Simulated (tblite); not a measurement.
## Geometry relaxation of C$_{5}$H$_{10}$Cl$_{2}$OSi (part 1 of 4)

- system: C$_{5}$H$_{10}$Cl$_{2}$OSi, SMILES CC(=O)CC[SiH2]C(Cl)Cl
- method: GFN2-xTB geometry optimisation, gas phase (tblite 0.8.0)

It belongs to a series of runs on one base structure; here: H on C replaced by COCH3.

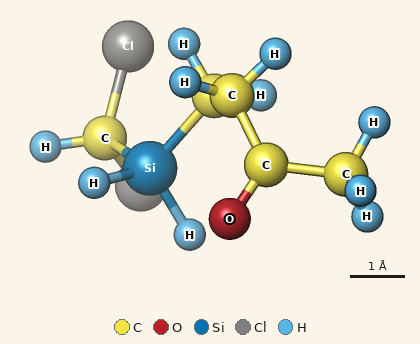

The input geometry (ball-and-stick view, seen at a tilt). Bond lengths as drawn: C–C 1.49 to 1.51 Å, C–Cl 1.77 to 1.79 Å, C–H 1.09 to 1.13 Å, C–O 1.24 Å, C–Si 1.86 to 1.88 Å and H–Si 1.44 to 1.48 Å.

Key numbers

- outcome: converged
- total energy: −835.2059 eV
- hardware: 1 CPU thread, shared host
- wall time: 3.4 s
- peak memory: 0.18 GiB

Input file
```
{"job": {"kind": "relax", "xc": "GFN2-xTB", "basis": "xTB"}, "charge": 0, "multiplicity": 1}
C     -2.615100    -1.009200     0.929500
C     -1.785400    -0.457400    -0.181000
O     -1.596500    -1.219400    -1.136000
C     -1.175300     0.911700    -0.142600
C      0.264000     0.867300     0.314200
Si     1.355700    -0.150200    -0.795300
C      3.113600     0.475700    -0.543900
Cl     4.045200    -0.669400     0.468200
Cl     3.006600     1.971600     0.398900
H     -2.170600    -1.926700     1.389500
H     -2.782900    -0.238000     1.718900
H     -3.632300    -1.282700     0.552600
H     -1.764000     1.456000     0.654400
H     -1.313700     1.435200    -1.111600
H      0.394000     0.588000     1.358400
H      0.628900     1.926900     0.202500
H      1.349300    -1.558400    -0.356100
H      1.053200    -0.051500    -2.202200
H      3.615500     0.619700    -1.525900
```

The first line tells a small driver script what to run in tblite; the rest is the geometry in Å.

Command:
```bash
OMP_NUM_THREADS=1 python <driver script> task.json out
```

Output
```
step      E/eV     max force
  0    -834.28810    3.033
  1    -834.50847    3.070
  2    -834.61435    0.863
  3    -834.67918    0.639
  4    -834.75577    0.364
  5    -834.77091    0.315
  6    -834.78678    0.239
  7    -834.79508    0.203
  8    -834.80281    0.199
  9    -834.80805    0.172
 10    -834.81274    0.164
 11    -834.81775    0.193
 12    -834.82388    0.218
 13    -834.82977    0.194
 14    -834.83441    0.147
 15    -834.83854    0.159
 16    -834.84338    0.196
 17    -834.84945    0.223
 18    -834.85636    0.252
 19    -834.86293    0.212
 20    -834.86845    0.155
 21    -834.87335    0.165
 22    -834.87873    0.172
 23    -834.88505    0.172
 24    -834.89197    0.214
 25    -834.89853    0.225
 26    -834.90318    0.277
 27    -834.90544    0.420
 28    -834.90875    0.132
 29    -834.91147    0.094
 30    -834.91409    0.166
 31    -834.91675    0.146
 32    -834.91928    0.142
 33    -834.92165    0.130
 34    -834.92399    0.114
 35    -834.92651    0.138
 36    -834.92932    0.122
 37    -834.93175    0.102
 38    -834.93369    0.108
 39    -834.93570    0.102
 40    -834.93852    0.136
 41    -834.94214    0.134
 42    -834.94567    0.127
 43    -834.94852    0.121
 44    -834.95145    0.139
 45    -834.95583    0.150
 46    -834.96232    0.200
 47    -834.97005    0.173
 48    -834.97732    0.170
 49    -834.98334    0.176
 50    -834.98843    0.209
 51    -834.99023    0.424
 52    -834.99767    0.224
 53    -835.00223    0.181
 54    -835.01018    0.187
 55    -835.01711    0.245
 56    -835.02803    0.215
 57    -835.03728    0.202
 58    -835.04345    0.219
 59    -835.04660    0.208
 60    -835.05198    0.156
 61    -835.05582    0.152
 62    -835.05963    0.116
 63    -835.06398    0.138
 64    -835.06946    0.157
 65    -835.07570    0.198
 66    -835.08172    0.229
 67    -835.08490    0.180
 68    -835.08838    0.157
 69    -835.09144    0.136
 70    -835.09869    0.174
 71    -835.10348    0.169
 72    -835.11082    0.196
 73    -835.11644    0.167
 74    -835.12100    0.141
 75    -835.12536    0.147
 76    -835.12711    0.239
 77    -835.13321    0.149
 78    -835.13604    0.113
 79    -835.14057    0.132
 80    -835.14282    0.140
 81    -835.14861    0.161
 82    -835.15308    0.180
 83    -835.15784    0.164
 84    -835.16152    0.172
 85    -835.16446    0.135
 86    -835.16715    0.119
 87    -835.16920    0.107
 88    -835.17032    0.088
 89    -835.17187    0.064
 90    -835.17270    0.064
 91    -835.17332    0.057
 92    -835.17376    0.042
 93    -835.17418    0.053
 94    -835.17461    0.067
 95    -835.17506    0.066
 96    -835.17547    0.048
 97    -835.17583    0.057
 98    -835.17623    0.057
 99    -835.17672    0.056
100    -835.17725    0.052
101    -835.17770    0.052
102    -835.17806    0.043
103    -835.17848    0.050
104    -835.17916    0.065
105    -835.18021    0.075
106    -835.18149    0.077
107    -835.18295    0.073
108    -835.18434    0.069
109    -835.18552    0.060
110    -835.18639    0.064
111    -835.18709    0.071
112    -835.18778    0.057
113    -835.18880    0.069
114    -835.19035    0.098
115    -835.19145    0.100
116    -835.19226    0.071
117    -835.19291    0.058
118    -835.19348    0.052
119    -835.19408    0.052
120    -835.19498    0.076
121    -835.19601    0.079
122    -835.19713    0.066
123    -835.19817    0.060
124    -835.19912    0.066
125    -835.19985    0.070
126    -835.20034    0.073
127    -835.20083    0.047
128    -835.20121    0.031
129    -835.20136    0.034
130    -835.20154    0.038
131    -835.20165    0.030
132    -835.20176    0.025
133    -835.20188    0.027
134    -835.20204    0.028
135    -835.20222    0.027
136    -835.20238    0.029
137    -835.20252    0.027
138    -835.20268    0.026
139    -835.20290    0.027
140    -835.20316    0.028
141    -835.20342    0.028
142    -835.20363    0.030
143    -835.20381    0.028
144    -835.20398    0.023
145    -835.20412    0.021
146    -835.20422    0.021
147    -835.20429    0.017
148    -835.20437    0.019
149    -835.20445    0.015
150    -835.20453    0.018
151    -835.20458    0.017
152    -835.20463    0.015
153    -835.20467    0.017
154    -835.20473    0.017
155    -835.20480    0.022
156    -835.20489    0.023
157    -835.20497    0.019
158    -835.20504    0.020
159    -835.20511    0.021
160    -835.20520    0.026
161    -835.20531    0.026
162    -835.20542    0.020
163    -835.20551    0.017
164    -835.20558    0.018
165    -835.20564    0.016
166    -835.20570    0.014
167    -835.20575    0.018
168    -835.20578    0.016
169    -835.20581    0.011
170    -835.20584    0.011
171    -835.20586    0.009
```

Trajectory as extended XYZ (Å, eV, eV/Å), 43 of the 172 frames kept, from step=0 to step=171
```
19
Properties=species:S:1:pos:R:3:forces:R:3 step=0 energy=-834.28810
C    -2.6151   -1.0092    0.9295   -0.9360   0.5520   1.4180
C    -1.7854   -0.4574   -0.1810    0.3390  -2.2370  -2.0200
O    -1.5965   -1.2194   -1.1360    0.2020   1.2720   0.8230
C    -1.1753    0.9117   -0.1426   -1.7490   0.5510   1.3810
C     0.2640    0.8673    0.3142    0.3200   1.6040  -0.4240
Si    1.3557   -0.1502   -0.7953   -0.6360  -1.6580  -0.1910
C     3.1136    0.4757   -0.5439    0.6890   0.0870  -0.0530
Cl    4.0452   -0.6694    0.4682    0.0510   0.0710  -0.4010
Cl    3.0066    1.9716    0.3989    0.7840   0.3470  -0.3230
H    -2.1706   -1.9267    1.3895   -0.2740   0.8220  -0.5530
H    -2.7829   -0.2380    1.7189    0.2040  -0.6540  -0.3580
H    -3.6323   -1.2827    0.5526    0.9050   0.0760   0.1190
H    -1.7640    1.4560    0.6544    0.4410  -0.0400  -0.8400
H    -1.3137    1.4352   -1.1116    0.2830  -0.4970   0.5490
H     0.3940    0.5880    1.3584   -0.2890   0.0070  -0.0080
H     0.6289    1.9269    0.2025   -0.4060  -0.7680   0.3970
H     1.3493   -1.5584   -0.3561    0.0220   0.1560  -0.1280
H     1.0532   -0.0515   -2.2022   -0.0740   0.1370  -0.3700
H     3.6155    0.6197   -1.5259    0.1250   0.1710   0.9820
19
Properties=species:S:1:pos:R:3:forces:R:3 step=4 energy=-834.75577
C    -2.6328   -0.9876    0.9489   -0.0400   0.1260  -0.0080
C    -1.7905   -0.5082   -0.1995    0.1590   0.2630  -0.1420
O    -1.5548   -1.2003   -1.1627    0.1280   0.0430   0.1890
C    -1.2333    0.8950   -0.0961   -0.0760   0.2330   0.2400
C     0.2430    0.8961    0.2936    0.1410   0.0660  -0.0420
Si    1.3147   -0.2139   -0.8101   -0.0370   0.0910  -0.0340
C     3.1141    0.4693   -0.5261   -0.1020   0.0530  -0.0530
Cl    4.0603   -0.6727    0.4359    0.1170  -0.1500  -0.0470
Cl    3.0833    2.0059    0.3649    0.3050   0.1340  -0.1470
H    -2.1855   -1.8791    1.3636    0.1540  -0.2170   0.1260
H    -2.7726   -0.2474    1.7321    0.0850   0.0010  -0.0950
H    -3.5972   -1.2839    0.5575   -0.2510  -0.0480  -0.0580
H    -1.7795    1.4878    0.6402   -0.1520  -0.0580  -0.0560
H    -1.3031    1.3918   -1.0625   -0.1470  -0.1270  -0.1250
H     0.3678    0.5989    1.3358   -0.0980  -0.0490   0.0520
H     0.6126    1.9280    0.2290   -0.2160  -0.1920   0.0150
H     1.3492   -1.5901   -0.3544   -0.0320  -0.1970  -0.0160
H     1.0470   -0.0419   -2.2335   -0.0060   0.0020  -0.0350
H     3.6475    0.6414   -1.4641    0.0670   0.0260   0.2340
19
Properties=species:S:1:pos:R:3:forces:R:3 step=8 energy=-834.80281
C    -2.6375   -0.9885    0.9431    0.0130  -0.0710  -0.0070
C    -1.7837   -0.4902   -0.1962   -0.0430  -0.1250   0.1000
O    -1.5164   -1.1877   -1.1467    0.1660   0.0620   0.0910
C    -1.2443    0.9128   -0.0814   -0.0810  -0.0780  -0.1270
C     0.2371    0.8942    0.2942   -0.1260  -0.0390   0.0530
Si    1.3037   -0.2227   -0.8153    0.0360   0.0290   0.0570
C     3.1067    0.4729   -0.5161    0.1230  -0.0210   0.0490
Cl    4.0748   -0.6928    0.4188   -0.0600  -0.0150  -0.0090
Cl    3.1458    2.0320    0.3357    0.0510   0.0090   0.0050
H    -2.1752   -1.8822    1.3663   -0.0420   0.0570  -0.0700
H    -2.7603   -0.2449    1.7240   -0.0250  -0.0060  -0.0280
H    -3.6134   -1.2860    0.5561    0.0770   0.0320   0.0450
H    -1.8132    1.4958    0.6409   -0.0300   0.0420  -0.0030
H    -1.3254    1.3688   -1.0677   -0.0780   0.0790  -0.0360
H     0.3492    0.5929    1.3370   -0.0250  -0.0520   0.0390
H     0.5880    1.9218    0.2354    0.0710   0.0810   0.0030
H     1.3426   -1.6152   -0.3621   -0.0340   0.1010  -0.0970
H     1.0447   -0.0398   -2.2439    0.0150  -0.0110   0.0640
H     3.6669    0.6480   -1.4296   -0.0100  -0.0740  -0.1290
19
Properties=species:S:1:pos:R:3:forces:R:3 step=12 energy=-834.82388
C    -2.6382   -0.9964    0.9426    0.0170   0.0890   0.0030
C    -1.7794   -0.4930   -0.1813    0.1180   0.0510  -0.1580
O    -1.4518   -1.1832   -1.1171    0.0830  -0.2000   0.0220
C    -1.2686    0.9195   -0.0894    0.0470   0.0910   0.1120
C     0.2142    0.8955    0.3035    0.0600   0.0950  -0.0560
Si    1.3072   -0.2068   -0.8025   -0.0390   0.0810   0.0090
C     3.1269    0.4722   -0.5110   -0.0940   0.0030  -0.1120
Cl    4.0705   -0.7111    0.4129    0.0090  -0.0050   0.0500
Cl    3.1919    2.0449    0.3221    0.0250  -0.0840  -0.0070
H    -2.1745   -1.8859    1.3584   -0.0100  -0.0860   0.0400
H    -2.7603   -0.2452    1.7136   -0.0240  -0.0030   0.0870
H    -3.6145   -1.2833    0.5618   -0.0360  -0.0380  -0.0490
H    -1.8371    1.5053    0.6338   -0.0140   0.0300  -0.0410
H    -1.3591    1.3741   -1.0799    0.0130  -0.0220   0.0940
H     0.3281    0.5778    1.3454   -0.1110   0.0590  -0.0860
H     0.5845    1.9224    0.2423   -0.0500  -0.0540   0.0950
H     1.3307   -1.6061   -0.3903    0.0070   0.0080  -0.0040
H     1.0488   -0.0404   -2.2308    0.0210   0.0530   0.0120
H     3.6710    0.6288   -1.4415   -0.0210  -0.0670  -0.0100
19
Properties=species:S:1:pos:R:3:forces:R:3 step=16 energy=-834.84338
C    -2.6338   -0.9942    0.9380   -0.0060  -0.0750  -0.0190
C    -1.7550   -0.4965   -0.1835   -0.0050  -0.0590   0.1870
O    -1.3681   -1.2143   -1.0765    0.0280   0.0760   0.1330
C    -1.2819    0.9326   -0.0879    0.0020  -0.0700  -0.1120
C     0.1980    0.9115    0.3041   -0.0050   0.0040   0.0420
Si    1.3009   -0.1824   -0.7920   -0.0380  -0.0700  -0.0800
C     3.1296    0.4672   -0.5231    0.0010  -0.0770   0.0450
Cl    4.0630   -0.7256    0.4151   -0.0500   0.0250  -0.0260
Cl    3.2409    2.0358    0.3057   -0.0330  -0.0350  -0.0450
H    -2.1823   -1.8962    1.3538   -0.0340   0.0630  -0.0130
H    -2.7646   -0.2498    1.7197    0.0320  -0.0590  -0.0630
H    -3.6129   -1.2848    0.5569    0.0620   0.0470  -0.0640
H    -1.8644    1.5212    0.6223    0.0160  -0.0850   0.0190
H    -1.3860    1.3808   -1.0747    0.0570   0.0510  -0.0920
H     0.2832    0.5761    1.3385    0.0000   0.0110   0.0720
H     0.5755    1.9293    0.2721    0.0010   0.1760   0.0490
H     1.3212   -1.5909   -0.4175    0.0130  -0.0050   0.0610
H     1.0565   -0.0246   -2.2189   -0.0230   0.1090  -0.0960
H     3.6703    0.5936   -1.4595   -0.0210  -0.0280   0.0000
19
Properties=species:S:1:pos:R:3:forces:R:3 step=20 energy=-834.86845
C    -2.6297   -1.0041    0.9309    0.0210   0.0380   0.0480
C    -1.7128   -0.5041   -0.1500    0.0280  -0.0100  -0.1270
O    -1.2471   -1.2470   -0.9840    0.1170   0.0830   0.0240
C    -1.2913    0.9444   -0.1030   -0.0200  -0.0230   0.0590
C     0.1857    0.9452    0.3142   -0.0420   0.0050   0.0120
Si    1.2773   -0.1633   -0.8007   -0.0470   0.0760   0.0280
C     3.1240    0.4401   -0.5367    0.0040  -0.0180  -0.0020
Cl    4.0409   -0.7436    0.4161   -0.0180  -0.1220   0.0180
Cl    3.2908    2.0111    0.2695   -0.0990   0.0870  -0.0410
H    -2.1987   -1.9079    1.3522    0.0020  -0.1060   0.0090
H    -2.7631   -0.2700    1.7151   -0.0600   0.0810   0.0620
H    -3.6013   -1.2752    0.5230    0.0190   0.0460  -0.0880
H    -1.8936    1.5131    0.6080    0.0270  -0.0100  -0.0270
H    -1.4013    1.3964   -1.0916    0.0530  -0.1290   0.0230
H     0.2242    0.5822    1.3445    0.1530   0.0210  -0.0050
H     0.5538    1.9742    0.3290   -0.0330  -0.0940  -0.0430
H     1.3134   -1.5730   -0.4317   -0.0180   0.0090   0.0420
H     1.0589    0.0343   -2.2321   -0.0640   0.0800   0.0100
H     3.6599    0.5361   -1.4800   -0.0220  -0.0130  -0.0010
19
Properties=species:S:1:pos:R:3:forces:R:3 step=24 energy=-834.89197
C    -2.6198   -1.0092    0.9323    0.0070  -0.0310  -0.1070
C    -1.6745   -0.5110   -0.1303    0.0650   0.0380   0.2000
O    -1.1235   -1.2512   -0.9115    0.0250  -0.1120  -0.0700
C    -1.2982    0.9424   -0.1040    0.0700   0.0380   0.0720
C     0.1714    0.9657    0.3271    0.1150  -0.0790  -0.0130
Si    1.2481   -0.1388   -0.8064    0.0830  -0.0750  -0.0090
C     3.1162    0.4131   -0.5431   -0.0850   0.0570  -0.0030
Cl    4.0119   -0.7858    0.4187   -0.0880   0.0800  -0.0330
Cl    3.2916    2.0090    0.2256   -0.0270  -0.0960  -0.0480
H    -2.2181   -1.9348    1.3503   -0.0950   0.1080  -0.0380
H    -2.7761   -0.2717    1.7193    0.0280  -0.1210  -0.1250
H    -3.5785   -1.2494    0.4706    0.0340   0.0240   0.0420
H    -1.9114    1.5036    0.5946   -0.1090   0.1230   0.0250
H    -1.3913    1.3714   -1.1031   -0.0100  -0.0640   0.0300
H     0.2295    0.5944    1.3527    0.0580  -0.0070   0.0130
H     0.5280    1.9939    0.3572    0.0060   0.0190  -0.1010
H     1.3028   -1.5504   -0.4259   -0.0280   0.0990  -0.0350
H     1.0376    0.1097   -2.2389   -0.0630   0.0220   0.1550
H     3.6445    0.4881   -1.4928    0.0140  -0.0210   0.0450
19
Properties=species:S:1:pos:R:3:forces:R:3 step=28 energy=-834.90875
C    -2.6133   -1.0125    0.9212   -0.0400  -0.0200  -0.0160
C    -1.6432   -0.5158   -0.1096    0.0350  -0.0640  -0.0460
O    -1.0768   -1.2571   -0.8841   -0.0260   0.0600   0.0870
C    -1.2867    0.9406   -0.0892   -0.0010  -0.0460   0.0200
C     0.1846    0.9677    0.3329   -0.0210   0.0850   0.0470
Si    1.2419   -0.1349   -0.8106   -0.0460   0.0100   0.0480
C     3.0980    0.4057   -0.5499    0.0310  -0.0170  -0.0380
Cl    3.9819   -0.7946    0.4198   -0.0500   0.0540   0.0300
Cl    3.2647    1.9976    0.2021    0.0400   0.0620   0.0340
H    -2.2412   -1.9407    1.3466   -0.0140  -0.0630  -0.0100
H    -2.7817   -0.2846    1.7082    0.0270   0.0210  -0.0070
H    -3.5639   -1.2315    0.4419   -0.0720  -0.0210  -0.0520
H    -1.9220    1.5112    0.5900    0.0630   0.0040  -0.0380
H    -1.3748    1.3427   -1.1002   -0.0190   0.0030   0.0470
H     0.2602    0.6036    1.3591    0.0260   0.0090   0.0310
H     0.5204    2.0016    0.3472    0.1030   0.0430  -0.0630
H     1.2961   -1.5308   -0.4170    0.0000  -0.1310  -0.0170
H     1.0106    0.1547   -2.2229   -0.0680   0.0060  -0.0200
H     3.6355    0.4660   -1.4929    0.0330   0.0050  -0.0370
```

Hardware: one thread of Arm Neoverse N1. The machine was shared with other jobs.
